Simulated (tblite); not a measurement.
**Run report: C₅H₁₁FOSi, geometry relaxation**

- system: C₅H₁₁FOSi
- method: GFN2-xTB geometry optimisation, gas phase (tblite 0.8.0)

It belongs to a series of runs on one base structure; here: Ge replaced by Si.

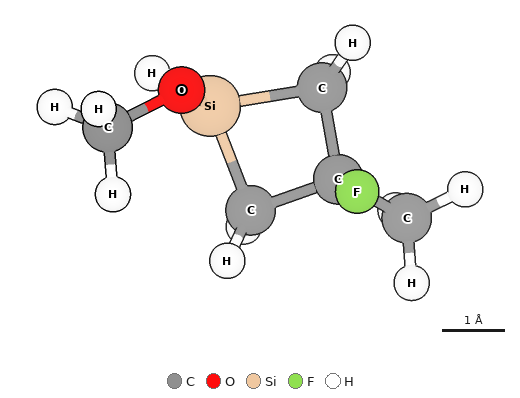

The starting structure (ball-and-stick view, seen at a tilt). Bond lengths as drawn: C–C 1.53 to 1.57 Å, C–F 1.37 Å, C–H 1.08 to 1.11 Å, C–O 1.43 Å, C–Si 1.88 to 1.89 Å, H–Si 1.48 Å and O–Si 1.66 Å.

Input
```
{"job": {"kind": "relax", "xc": "GFN2-xTB", "basis": "xTB"}, "charge": 0, "multiplicity": 1}
C      3.121600     0.248200    -0.586000
O      1.985600     0.995700    -0.144000
Si     0.902700     0.252000     0.865300
C     -0.822300     1.027100     0.930700
C     -1.235300     0.086400    -0.252500
C     -2.691200    -0.369400    -0.191600
F     -1.041900     0.647600    -1.488400
C     -0.204100    -1.050400     0.090100
H      3.740400    -0.081800     0.255800
H      3.716200     0.904200    -1.213800
H      2.801600    -0.612100    -1.190300
H      1.477700    -0.136000     2.168200
H     -0.879000     2.091300     0.735200
H     -1.334400     0.814800     1.879300
H     -2.900500    -1.090800    -0.974400
H     -2.920900    -0.831700     0.787600
H     -3.361600     0.483900    -0.324900
H      0.205100    -1.579200    -0.781000
H     -0.569400    -1.790600     0.815400
```

The first line tells a small driver script what to run in tblite; the rest is the geometry in Å.

Launched with:
```bash
OMP_NUM_THREADS=1 python <driver script> task.json out
```

Output
```
step      E/eV     max force
  0    -730.69627    2.150
  1    -730.81898    0.811
  2    -730.89162    0.721
  3    -730.92458    0.470
  4    -730.94897    0.329
  5    -730.96258    0.358
  6    -730.97715    0.440
  7    -730.98900    0.278
  8    -730.99598    0.160
  9    -731.00028    0.153
 10    -731.00385    0.213
 11    -731.00764    0.197
 12    -731.01146    0.143
 13    -731.01475    0.164
 14    -731.01775    0.150
 15    -731.02113    0.140
 16    -731.02497    0.162
 17    -731.02913    0.156
 18    -731.03371    0.159
 19    -731.03883    0.182
 20    -731.04435    0.169
 21    -731.04945    0.176
 22    -731.05323    0.141
 23    -731.05617    0.122
 24    -731.05934    0.141
 25    -731.06252    0.130
 26    -731.06501    0.112
 27    -731.06691    0.104
 28    -731.06893    0.101
 29    -731.07147    0.124
 30    -731.07403    0.103
 31    -731.07597    0.092
 32    -731.07740    0.080
 33    -731.07894    0.104
 34    -731.08058    0.120
 35    -731.08189    0.081
 36    -731.08274    0.074
 37    -731.08336    0.089
 38    -731.08390    0.062
 39    -731.08444    0.041
 40    -731.08474    0.038
 41    -731.08505    0.041
 42    -731.08539    0.048
 43    -731.08580    0.064
 44    -731.08627    0.080
 45    -731.08683    0.080
 46    -731.08745    0.068
 47    -731.08812    0.060
 48    -731.08890    0.066
 49    -731.08991    0.080
 50    -731.09128    0.086
 51    -731.09299    0.117
 52    -731.09474    0.122
 53    -731.09615    0.074
 54    -731.09713    0.068
 55    -731.09832    0.070
 56    -731.10032    0.136
 57    -731.10319    0.174
 58    -731.10695    0.154
 59    -731.11139    0.165
 60    -731.11581    0.151
 61    -731.11862    0.153
 62    -731.11921    0.256
 63    -731.12348    0.126
 64    -731.12517    0.101
 65    -731.12806    0.100
 66    -731.13239    0.123
 67    -731.13524    0.112
 68    -731.14037    0.100
 69    -731.14355    0.134
 70    -731.14290    0.285
 71    -731.14795    0.110
 72    -731.14959    0.080
 73    -731.15191    0.081
 74    -731.15262    0.077
 75    -731.15378    0.062
 76    -731.15534    0.070
 77    -731.15600    0.051
 78    -731.15692    0.078
 79    -731.15796    0.085
 80    -731.15935    0.083
 81    -731.16080    0.091
 82    -731.16207    0.112
 83    -731.16355    0.104
 84    -731.16592    0.101
 85    -731.16956    0.133
 86    -731.17390    0.132
 87    -731.17683    0.108
 88    -731.17610    0.253
 89    -731.17945    0.115
 90    -731.18025    0.086
 91    -731.18309    0.098
 92    -731.18374    0.088
 93    -731.18464    0.079
 94    -731.18552    0.077
 95    -731.18689    0.075
 96    -731.18833    0.078
 97    -731.18939    0.063
 98    -731.19003    0.077
 99    -731.19048    0.053
100    -731.19095    0.043
101    -731.19156    0.054
102    -731.19211    0.056
103    -731.19266    0.065
104    -731.19306    0.052
105    -731.19340    0.053
106    -731.19371    0.047
107    -731.19403    0.037
108    -731.19437    0.042
109    -731.19472    0.045
110    -731.19510    0.046
111    -731.19549    0.064
112    -731.19591    0.053
113    -731.19637    0.061
114    -731.19687    0.053
115    -731.19744    0.045
116    -731.19783    0.041
117    -731.19825    0.045
118    -731.19863    0.047
119    -731.19906    0.048
120    -731.19945    0.044
121    -731.19968    0.033
122    -731.19983    0.028
123    -731.19995    0.027
124    -731.20025    0.031
125    -731.20051    0.037
126    -731.20085    0.039
127    -731.20105    0.029
128    -731.20117    0.023
129    -731.20125    0.019
130    -731.20133    0.026
131    -731.20142    0.025
132    -731.20152    0.019
133    -731.20161    0.019
134    -731.20168    0.020
135    -731.20173    0.019
136    -731.20178    0.015
137    -731.20185    0.015
138    -731.20193    0.019
139    -731.20200    0.022
140    -731.20206    0.021
141    -731.20214    0.019
142    -731.20223    0.023
143    -731.20235    0.023
144    -731.20244    0.021
145    -731.20250    0.013
146    -731.20254    0.014
147    -731.20257    0.011
148    -731.20260    0.009
```

Trajectory as extended XYZ (Å, eV, eV/Å), 6 of the 149 frames kept, from step=0 to step=148
```
19
Properties=species:S:1:pos:R:3:forces:R:3 step=0 energy=-730.69627
C     3.1216    0.2482   -0.5860   -0.3800   0.2910  -0.0790
O     1.9856    0.9957   -0.1440   -0.0060  -1.0350   0.5900
Si    0.9027    0.2520    0.8653    1.0340   0.5480   0.5140
C    -0.8223    1.0271    0.9307    0.3980   0.4230  -0.5830
C    -1.2353    0.0864   -0.2525   -0.8060  -0.9440   1.7550
C    -2.6912   -0.3694   -0.1916   -0.2820  -0.0200   0.5250
F    -1.0419    0.6476   -1.4884    0.4230   0.0100   0.2030
C    -0.2041   -1.0504    0.0901    0.1460  -0.1850  -0.9960
H     3.7404   -0.0818    0.2558   -0.2520  -0.0100  -0.0970
H     3.7162    0.9042   -1.2138    0.0240   0.1550  -0.0700
H     2.8016   -0.6121   -1.1903    0.1020   0.1500   0.2730
H     1.4777   -0.1360    2.1682    0.0910   0.0970  -0.2050
H    -0.8790    2.0913    0.7352   -0.3400   0.0410  -0.1630
H    -1.3344    0.8148    1.8793    0.0680  -0.0590  -0.6570
H    -2.9005   -1.0908   -0.9744    0.0440  -0.0720  -0.0790
H    -2.9209   -0.8317    0.7876    0.2250   0.2470  -0.5370
H    -3.3616    0.4839   -0.3249    0.1400  -0.0720  -0.0070
H     0.2051   -1.5792   -0.7810   -0.4360   0.0310   0.1150
H    -0.5694   -1.7906    0.8154   -0.1920   0.4020  -0.5020
19
Properties=species:S:1:pos:R:3:forces:R:3 step=30 energy=-731.07403
C     3.1716    0.3362   -0.5566   -0.0160   0.0090   0.0360
O     2.0428    0.8270    0.1075   -0.0260   0.0940   0.0140
Si    0.9006    0.0995    0.9863   -0.0040  -0.0650  -0.0400
C    -0.7289    1.0665    0.8037   -0.0150   0.0020  -0.0220
C    -1.2664    0.0133   -0.1858    0.0430  -0.0150  -0.0240
C    -2.7285   -0.3690   -0.0759   -0.0160   0.0060   0.0010
F    -1.0897    0.5030   -1.4806    0.0350   0.0190  -0.0190
C    -0.2436   -1.1166    0.0436    0.0920  -0.0050   0.0450
H     3.9144   -0.0159    0.1600    0.0440  -0.0160   0.0430
H     3.5910    1.1538   -1.1430    0.0090   0.0000  -0.0010
H     2.9051   -0.4860   -1.2213   -0.0070  -0.0210  -0.0250
H     1.3745   -0.3249    2.3046   -0.0190  -0.0040  -0.0540
H    -0.7029    2.0593    0.3637   -0.0340   0.0090   0.0510
H    -1.3280    1.0955    1.7102    0.0060   0.0360  -0.0570
H    -2.9646   -1.0943   -0.8515   -0.0180  -0.0520   0.0110
H    -2.9524   -0.7966    0.8957    0.0480   0.0000   0.0530
H    -3.3477    0.5097   -0.2332   -0.0460   0.0610   0.0260
H     0.1096   -1.5377   -0.8970   -0.0650  -0.0460   0.0620
H    -0.6668   -1.9135    0.6503   -0.0110  -0.0100  -0.0990
19
Properties=species:S:1:pos:R:3:forces:R:3 step=59 energy=-731.11139
C     3.2967    0.3855   -0.3870    0.0780  -0.0370  -0.0680
O     2.0506    0.8387    0.0612    0.1410  -0.0800  -0.0290
Si    0.8665    0.0435    0.8222    0.0950   0.0750   0.0300
C    -0.7092    1.0858    0.6230    0.0040  -0.0660  -0.0420
C    -1.3530   -0.0115   -0.2498   -0.0120  -0.0710  -0.0530
C    -2.7702   -0.3864    0.1393   -0.0240   0.0260   0.0070
F    -1.4082    0.4213   -1.5734   -0.0150   0.0950  -0.0250
C    -0.2892   -1.1240   -0.1534    0.0370  -0.0300   0.0370
H     3.9205    0.0327    0.4374   -0.1100  -0.0230   0.0690
H     3.8120    1.2102   -0.8775   -0.0650   0.1170   0.0020
H     3.1778   -0.4241   -1.1094   -0.0220  -0.0400   0.0320
H     1.2941   -0.5104    2.1096   -0.0370   0.0620  -0.0040
H    -0.6306    2.0238    0.0819    0.0520   0.0250  -0.0040
H    -1.2775    1.2695    1.5284   -0.0240  -0.0200   0.0230
H    -3.1305   -1.2001   -0.4884    0.0190   0.0030   0.0470
H    -2.8296   -0.6736    1.1862    0.0900  -0.0500  -0.0520
H    -3.4053    0.4823   -0.0200   -0.0850  -0.0040   0.0050
H     0.0340   -1.4641   -1.1364   -0.0730   0.0550   0.0080
H    -0.6588   -1.9898    0.3869   -0.0480  -0.0380   0.0170
19
Properties=species:S:1:pos:R:3:forces:R:3 step=89 energy=-731.17945
C     3.4352    0.3744   -0.0655    0.0530  -0.0240   0.0150
O     2.0759    0.6669   -0.1895    0.0990  -0.0430   0.0410
Si    0.7777   -0.0166    0.4845   -0.0220   0.0260  -0.0170
C    -0.6888    1.1522    0.2238   -0.0600  -0.0170  -0.0070
C    -1.5254   -0.0022   -0.3485    0.0030   0.0030  -0.0320
C    -2.6466   -0.4491    0.5681    0.0280  -0.0120  -0.0170
F    -2.1004    0.3622   -1.5646    0.0180  -0.0500  -0.0270
C    -0.4381   -1.0769   -0.5424   -0.0050   0.0290   0.0000
H     3.6749    0.0126    0.9376   -0.0490   0.0020  -0.0390
H     3.9968    1.2899   -0.2556   -0.0140   0.0050  -0.0160
H     3.7320   -0.3840   -0.7931   -0.0280  -0.0110  -0.0020
H     1.0558   -0.5601    1.8147   -0.0320   0.0110   0.0110
H    -0.5037    1.8984   -0.5464   -0.0260   0.0130   0.0260
H    -1.1611    1.6437    1.0685    0.0210   0.0210  -0.0020
H    -3.1383   -1.3270    0.1548   -0.0150  -0.0120   0.0090
H    -2.2329   -0.6876    1.5417   -0.0120  -0.0340   0.0630
H    -3.3833    0.3435    0.6705   -0.0140   0.0350   0.0160
H    -0.1881   -1.1770   -1.5970   -0.0040   0.0240   0.0050
H    -0.7514   -2.0543   -0.1807    0.0600   0.0310  -0.0270
19
Properties=species:S:1:pos:R:3:forces:R:3 step=118 energy=-731.19863
C     3.4318    0.3127   -0.0190    0.0040   0.0070  -0.0140
O     2.0993    0.7139   -0.1281   -0.0090   0.0030   0.0030
Si    0.7469    0.0600    0.4614    0.0020   0.0060   0.0440
C    -0.7370    1.1927    0.1445    0.0180   0.0130   0.0030
C    -1.5430   -0.0107   -0.3628   -0.0210   0.0200   0.0220
C    -2.5768   -0.4878    0.6389   -0.0170  -0.0100  -0.0220
F    -2.2163    0.2899   -1.5452    0.0110   0.0030  -0.0170
C    -0.4085   -1.0196   -0.6073    0.0150   0.0310   0.0100
H     3.6491   -0.0619    0.9834   -0.0190  -0.0020  -0.0220
H     4.0580    1.1812   -0.2241    0.0150   0.0040   0.0060
H     3.6545   -0.4687   -0.7481   -0.0070  -0.0240   0.0150
H     0.9143   -0.4566    1.8219    0.0120  -0.0050   0.0060
H    -0.5783    1.9090   -0.6578   -0.0060   0.0010  -0.0120
H    -1.2086    1.7129    0.9720   -0.0010   0.0100  -0.0020
H    -3.1263   -1.3358    0.2344    0.0170  -0.0090   0.0080
H    -2.0823   -0.7822    1.5593   -0.0030   0.0100   0.0080
H    -3.2841    0.3138    0.8467    0.0090  -0.0350   0.0080
H    -0.1446   -1.0144   -1.6628   -0.0050  -0.0280  -0.0370
H    -0.6581   -2.0391   -0.3266   -0.0130   0.0060  -0.0070
19
Properties=species:S:1:pos:R:3:forces:R:3 step=148 energy=-731.20260
C     3.4131    0.2831   -0.0280   -0.0020  -0.0050  -0.0020
O     2.1002    0.7557   -0.0865   -0.0040   0.0050  -0.0010
Si    0.7417    0.0966    0.4856    0.0030  -0.0020   0.0040
C    -0.7501    1.2167    0.1573    0.0050  -0.0070   0.0000
C    -1.5376    0.0055   -0.3615    0.0040  -0.0040  -0.0060
C    -2.5612   -0.5109    0.6310    0.0040   0.0020  -0.0030
F    -2.2115    0.3071   -1.5431    0.0000  -0.0050  -0.0070
C    -0.3870   -0.9847   -0.6096   -0.0010   0.0000   0.0010
H     3.6508   -0.0818    0.9727   -0.0030   0.0050   0.0050
H     4.0783    1.1090   -0.2801   -0.0010  -0.0020  -0.0020
H     3.5582   -0.5299   -0.7418    0.0040  -0.0020  -0.0030
H     0.9022   -0.4337    1.8421    0.0010   0.0010   0.0010
H    -0.5920    1.9320   -0.6462    0.0050   0.0070   0.0000
H    -1.2346    1.7341    0.9788   -0.0050   0.0010   0.0060
H    -3.0500   -1.3990    0.2352    0.0000   0.0020   0.0010
H    -2.0659   -0.7577    1.5651   -0.0030   0.0030   0.0030
H    -3.3184    0.2489    0.8129   -0.0040   0.0000   0.0060
H    -0.1152   -0.9733   -1.6643   -0.0070   0.0030   0.0040
H    -0.6309   -2.0084   -0.3387    0.0040  -0.0020  -0.0070
```

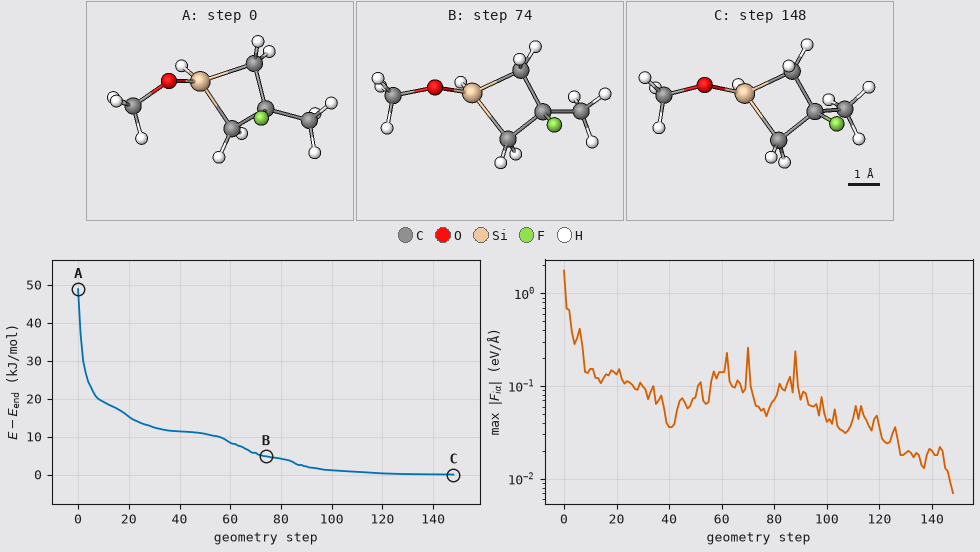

Frames of the relaxation (ball-and-stick view, seen at a tilt) above the curves, on which the letters mark them (steps are counted from 0).

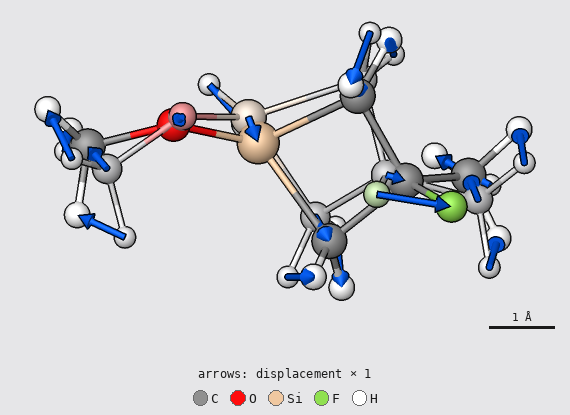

Start (faint) and end (solid) with the displacements as blue arrows, at true length (ball-and-stick view, seen at a tilt). The two geometries are laid on each other by the best rigid fit. H19 moves most after the best rigid fit: 1.33 Å. By element the largest moves are H 1.33 Å, F 1.19 Å, C 0.82 Å, Si 0.46 Å, O 0.30 Å. Distances before and after: O2–Si3 1.657 → 1.615 Å, C1–O2 1.430 → 1.397 Å, C4–C5 1.567 → 1.535 Å, Si3–C8 1.877 → 1.909 Å. Among the angles that change: C1–O2–Si3 118.2° → 129.6°, Si3–C8–H19 113.0° → 121.6°, Si3–C4–H14 112.1° → 120.2°. After 148 geometry steps the energy has fallen by 48.9 kJ/mol. Largest force component: 1.8 eV/Å at the start, 0.007 eV/Å at the end. (Atoms are counted from 1 in the order of the input.)

Summary

```json
{"quantity": "outcome", "value": "converged"}
{"quantity": "total energy", "value": "−731.2026 eV"}
{"quantity": "hardware", "value": "1 CPU thread, shared host"}
{"quantity": "wall time", "value": "3.5 s"}
{"quantity": "peak memory", "value": "0.18 GiB"}
```

Hardware used: one thread of Intel Xeon at 2.5 GHz. The machine was shared with other jobs.
